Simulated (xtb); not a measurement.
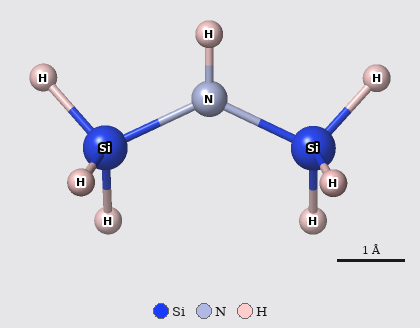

The input geometry (ball-and-stick view, seen on its broad side). Bond lengths as drawn: H–N 1.01 Å, H–Si 1.46 to 1.47 Å and N–Si 1.73 Å.

## Si2NH7 (charge +1): energy and gradient calculation

System: Si2NH7, charge +1, multiplicity 2.
Method: GFN2-xTB (xtb 6.7.1).

The geometry is that of the parent species in another charge or spin state. The geometry comes from this level: GFN2-xTB.

The input (in.coord):
```
$coord angs
    -1.0184700     0.7620100    -0.9223500  Si
    -0.1278600     0.3268600     0.4979300  N
     1.0313400    -0.9405900     0.7217100  Si
    -1.5620800    -0.4734800    -1.4793500  H
    -0.1717900     1.4276600    -1.9210700  H
    -2.0649800     1.6769800    -0.4655600  H
    -0.0753400     1.0577600     1.1894600  H
     0.4586400    -2.1493800     0.1360500  H
     1.2166000    -1.0534300     2.1685700  H
     2.3139400    -0.6343900     0.0746200  H
$end
```

Machine: 1 thread of Intel Xeon @ 2.90GHz (Ice Lake), 16 GiB of memory available, shared host.

Launch command:
```bash
xtb in.coord --grad --chrg 1 --uhf 1 --gfn2 | tee xtb.out
```

Log:
```
* xtb version 6.7.1
   ID    Z sym.   atoms
    1   14 Si     1, 3
    2    7 N      2
    3    1 H      4-10

           -------------------------------------------------
          |                Calculation Setup                |
           -------------------------------------------------

          program call               : xtb in.coord --grad --chrg 1 --uhf 1 --gfn2
          coordinate file            : in.coord
          omp threads                :                     1

           -------------------------------------------------
          |                 G F N 2 - x T B                 |
           -------------------------------------------------

      * Hamiltonian:
        H0-scaling (s, p, d)           1.850000    2.230000    2.230000
        zeta-weighting                 0.500000
      * Dispersion:
        s8                             2.700000
        a1                             0.520000
        a2                             5.000000
        s9                             5.000000
      * Repulsion:
        kExp                           1.500000    1.000000
        rExp                           1.000000
      * Coulomb:
        alpha                          2.000000
        third order                    shell-resolved
        anisotropic                    true
        a3                             3.000000
        a5                             4.000000
        cn-shift                       1.200000
        cn-exp                         4.000000
        max-rad                        5.000000

          ...................................................
          :                      SETUP                      :
          :.................................................:
          :  # basis functions                  31          :
          :  # atomic orbitals                  29          :
          :  # shells                           15          :
          :  # electrons                        19          :
          :  max. iterations                   250          :
          :  Hamiltonian                  GFN2-xTB          :
          :  restarted?                      false          :
          :  GBSA solvation                  false          :
          :  PC potential                    false          :
          :  electronic temp.          300.0000000     K    :
          :  accuracy                    1.0000000          :
          :  -> integral cutoff          0.2500000E+02      :
          :  -> integral neglect         0.1000000E-07      :
          :  -> SCF convergence          0.1000000E-05 Eh   :
          :  -> wf. convergence          0.1000000E-03 e    :
          :  Broyden damping             0.4000000          :
          :  net charge                          1          :
          :  unpaired electrons                  1          :
          ...................................................

 iter      E             dE          RMSdq      gap      omega  full diag
   1     -9.4705635 -0.947056E+01  0.644E+00    5.62       0.0  T
   2     -9.5637158 -0.931523E-01  0.499E+00    5.57       1.0  T
   3     -9.6026065 -0.388908E-01  0.227E+00    5.39       1.0  T
   4     -9.6031731 -0.566569E-03  0.144E+00    5.59       1.0  T
   5     -9.6063469 -0.317380E-02  0.550E-01    5.50       1.0  T
   6     -9.6064027 -0.557997E-04  0.318E-01    5.56       1.0  T
   7     -9.6042395  0.216324E-02  0.467E-01    5.55       1.0  T
   8     -9.6072711 -0.303165E-02  0.134E-01    5.54       1.0  T
   9     -9.6073398 -0.686732E-04  0.764E-02    5.54       1.0  T
  10     -9.6073707 -0.308699E-04  0.933E-03    5.55       3.4  T
  11     -9.6073707 -0.766951E-07  0.544E-03    5.55       5.8  T
  12     -9.6073709 -0.151851E-06  0.249E-03    5.55      12.7  T
  13     -9.6073709 -0.135786E-07  0.771E-04    5.55      41.0  T
  14     -9.6073709 -0.462791E-08  0.138E-04    5.55     229.7  T

   *** convergence criteria satisfied after 14 iterations ***

         #    Occupation            Energy/Eh            Energy/eV
      -------------------------------------------------------------
         1        2.0000           -0.9515031             -25.8917
       ...           ...                  ...                  ...
         4        2.0000           -0.6880985             -18.7241
         5        2.0000           -0.6504578             -17.6999
         6        2.0000           -0.6468021             -17.6004
         7        2.0000           -0.6131927             -16.6858
         8        1.9975           -0.6066825             -16.5087
         9        1.9903           -0.6053934             -16.4736
        10        1.0123           -0.5968330             -16.2407 (HOMO)
        11                         -0.3928362             -10.6896 (LUMO)
        12                         -0.3764634             -10.2441
        13                         -0.3735556             -10.1650
        14                         -0.3642860              -9.9127
        15                         -0.3522749              -9.5859
       ...                                ...                  ...
        29                          0.6078709              16.5410
      -------------------------------------------------------------
                  HL-Gap            0.2039968 Eh            5.5510 eV
             Fermi-level           -0.5479185 Eh          -14.9096 eV

 SCC (total)                   0 d,  0 h,  0 min,  0.005 sec
 SCC setup                      ...        0 min,  0.000 sec (  1.459%)
 Dispersion                     ...        0 min,  0.000 sec (  0.643%)
 classical contributions        ...        0 min,  0.000 sec (  0.372%)
 integral evaluation            ...        0 min,  0.001 sec ( 14.076%)
 iterations                     ...        0 min,  0.003 sec ( 54.323%)
 molecular gradient             ...        0 min,  0.001 sec ( 27.010%)
 printout                       ...        0 min,  0.000 sec (  1.946%)

         :::::::::::::::::::::::::::::::::::::::::::::::::::::
         ::                     SUMMARY                     ::
         :::::::::::::::::::::::::::::::::::::::::::::::::::::
         :: total energy              -9.503287609332 Eh    ::
         :: gradient norm              0.037640069975 Eh/a0 ::
         :: HOMO-LUMO gap              5.551036011479 eV    ::
         ::.................................................::
         :: SCC energy                -9.607367339415 Eh    ::
         :: -> isotropic ES            0.119399848088 Eh    ::
         :: -> anisotropic ES         -0.005845752407 Eh    ::
         :: -> anisotropic XC          0.004903835094 Eh    ::
         :: -> dispersion             -0.004330431925 Eh    ::
         :: repulsion energy           0.104079730083 Eh    ::
         :: add. restraining           0.000000000000 Eh    ::
         :: total charge               1.000000000022 e     ::
         :::::::::::::::::::::::::::::::::::::::::::::::::::::

           -------------------------------------------------
          |                Property Printout                |
           -------------------------------------------------

    * Orbital Energies and Occupations

         #    Occupation            Energy/Eh            Energy/eV
      -------------------------------------------------------------
         1        2.0000           -0.9515031             -25.8917
         2        2.0000           -0.9171291             -24.9564
         3        2.0000           -0.7633313             -20.7713
         4        2.0000           -0.6880985             -18.7241
         5        2.0000           -0.6504578             -17.6999
         6        2.0000           -0.6468021             -17.6004
         7        2.0000           -0.6131927             -16.6858
         8        1.9975           -0.6066825             -16.5087
         9        1.9903           -0.6053934             -16.4736
        10        1.0123           -0.5968330             -16.2407 (HOMO)
        11                         -0.3928362             -10.6896 (LUMO)
        12                         -0.3764634             -10.2441
        13                         -0.3735556             -10.1650
        14                         -0.3642860              -9.9127
        15                         -0.3522749              -9.5859
        16                         -0.3490423              -9.4979
        17                         -0.2785818              -7.5806
        18                         -0.2609584              -7.1010
        19                         -0.2418738              -6.5817
        20                         -0.2077992              -5.6545
        21                         -0.0638878              -1.7385
       ...                                ...                  ...
        29                          0.6078709              16.5410
      -------------------------------------------------------------
                  HL-Gap            0.2039968 Eh            5.5510 eV
             Fermi-level           -0.5479185 Eh          -14.9096 eV

     #   Z          covCN         q      C6AA      α(0)
     1  14 Si       3.659     0.512    97.148    18.893
     2   7 N        2.500    -0.354    29.167     8.020
     3  14 Si       3.659     0.512    97.148    18.893
     4   1 H        0.919    -0.004     3.122     2.763
     5   1 H        0.917     0.063     2.166     2.302
     6   1 H        0.918    -0.002     3.087     2.748
     7   1 H        0.863     0.214     1.035     1.594
     8   1 H        0.919    -0.004     3.128     2.766
     9   1 H        0.918    -0.001     3.083     2.746
    10   1 H        0.917     0.063     2.167     2.302

 Mol. C6AA /au·bohr⁶  :       1285.826429
 Mol. C8AA /au·bohr⁸  :      52421.029944
 Mol. α(0) /au        :         63.026691

Wiberg/Mayer (AO) data.
largest (>0.10) Wiberg bond orders for each atom

 ---------------------------------------------------------------------------
     #   Z sym  total        # sym  WBO       # sym  WBO       # sym  WBO
 ---------------------------------------------------------------------------
     1  14 Si   3.589 --     2 N    1.035     4 H    0.864     6 H    0.861
                             5 H    0.738
     2   7 N    3.392 --     1 Si   1.035     3 Si   1.035     7 H    0.940
     3  14 Si   3.589 --     2 N    1.035     8 H    0.864     9 H    0.861
                            10 H    0.738
     4   1 H    0.995 --     1 Si   0.864
     5   1 H    0.968 --     1 Si   0.738
     6   1 H    0.993 --     1 Si   0.861
     7   1 H    0.954 --     2 N    0.940
     8   1 H    0.995 --     3 Si   0.864
     9   1 H    0.994 --     3 Si   0.861
    10   1 H    0.968 --     3 Si   0.738
 ---------------------------------------------------------------------------

Topologies differ in total number of bonds
Writing topology from bond orders to xtbtopo.mol

molecular dipole:
                 x           y           z       tot (Debye)
 q only:        0.332       0.148      -0.260
   full:        0.473       0.325      -0.251       1.591
molecular quadrupole (traceless):
                xx          xy          yy          xz          yz          zz
 q only:        1.011      -5.334      -0.652       4.732      -3.578      -0.359
  q+dip:        0.480      -4.210      -0.521       3.514      -2.309       0.041
   full:        0.800      -5.149      -0.656       4.410      -3.164      -0.143

           -------------------------------------------------
          | TOTAL ENERGY               -9.503287609332 Eh   |
          | GRADIENT NORM               0.037640069975 Eh/α |
          | HOMO-LUMO GAP               5.551036011479 eV   |
           -------------------------------------------------

------------------------------------------------------------------------
------------------------------------------------------------------------
 total:
 *  cpu-time:     0 d,  0 h,  0 min,  0.013 sec
 * ratio c/w:     1.000 speedup
 SCF:
 *  cpu-time:     0 d,  0 h,  0 min,  0.005 sec
 * ratio c/w:     1.000 speedup
```

Standard error:
```
normal termination of xtb
```

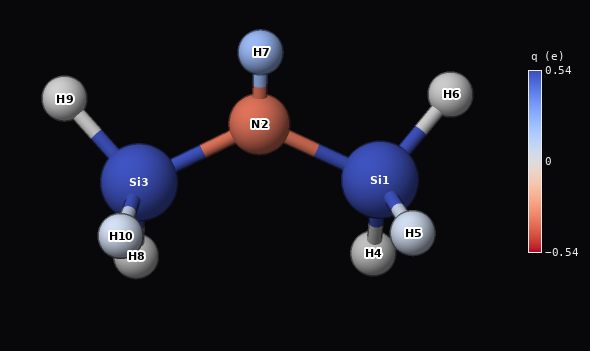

Mulliken charges, as the colour of each atom (ball-and-stick view, seen at a tilt; atoms are numbered from 1 in the order of the input). By element: Si +0.51, N −0.35 and H 0.00 to +0.21 e.

Results in brief:

- outcome: converged
- electrons treated: 19
- total energy: −9.503288 hartree
- dispersion energy: −0.004330 hartree
- basis functions: 31
- largest force: 1.196 eV/Å
- peak memory: 0.072 GiB
